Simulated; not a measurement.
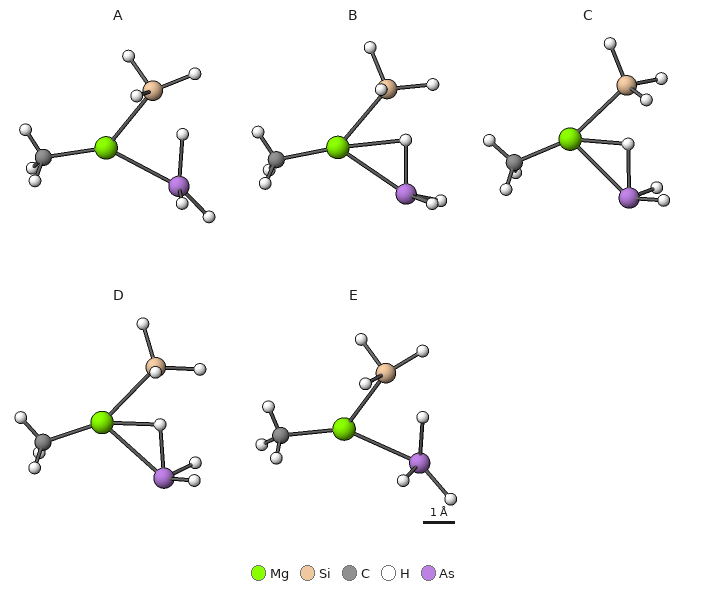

5 geometries from one constrained relaxation of CH₉AsMgSi, in shuffled order. A ball-and-stick model, seen at a tilt.

The reaction that was planned forms Mg1–As5, Si2–H4 and breaks Mg1–Si2, H4–As5 (atoms numbered from 1 in input order).

Theory: RKS PBE0-D4/def2-SVP. (held fixed: the distance between atoms 1 (Mg) and 5 (As), the distance between atoms 2 (Si) and 4 (H), the distance between atoms 1 (Mg) and 2 (Si), the distance between atoms 4 (H) and 5 (As), counting from 1; force threshold 0.04 eV/Å; at most 150 steps)

> Order the frames from highest to lowest energy.

E, A, B, D, C. They are steps 0, 6, 10, 14, 22, at +69.5 kJ/mol, +45.7 kJ/mol, +28.1 kJ/mol, +3.55 kJ/mol relative to the last. Over 22 geometry steps the energy falls by 69.5 kJ/mol. Largest force component left free by the constraints: 0.65 eV/Å at the start, 0.034 eV/Å at the end. The forces were under the threshold at step 18 (counted from 0), but the run went on from there. An H atom moves most after the best rigid fit: 1.52 Å. Largest moves by element: H 1.52 Å, As 1.28 Å, Mg 0.83 Å, C 0.41 Å, Si 0.35 Å. Near-neighbour distances that change, for instance: H–Mg 2.696 → 1.921 Å, As–H 1.566 → 1.520 Å, C–Mg 2.133 → 2.090 Å, H–Si 1.477 → 1.507 Å. Bond angles that change, for instance: Mg–As–H 73.6° → 120.4°, Mg–As–H 153.8° → 109.3°, Si–Mg–C 117.4° → 160.3°.

The PBE0-D4/def2-SVP run behind this (13 atoms in its input) took 97 s on 8 threads of Intel Xeon at 2.5 GHz. Launch command: `dft run in.yaml --threads 8 --pin off --events-out ev --progress --plain --max-ram 19148MiB`. The host was shared with other jobs. The program was a development build.
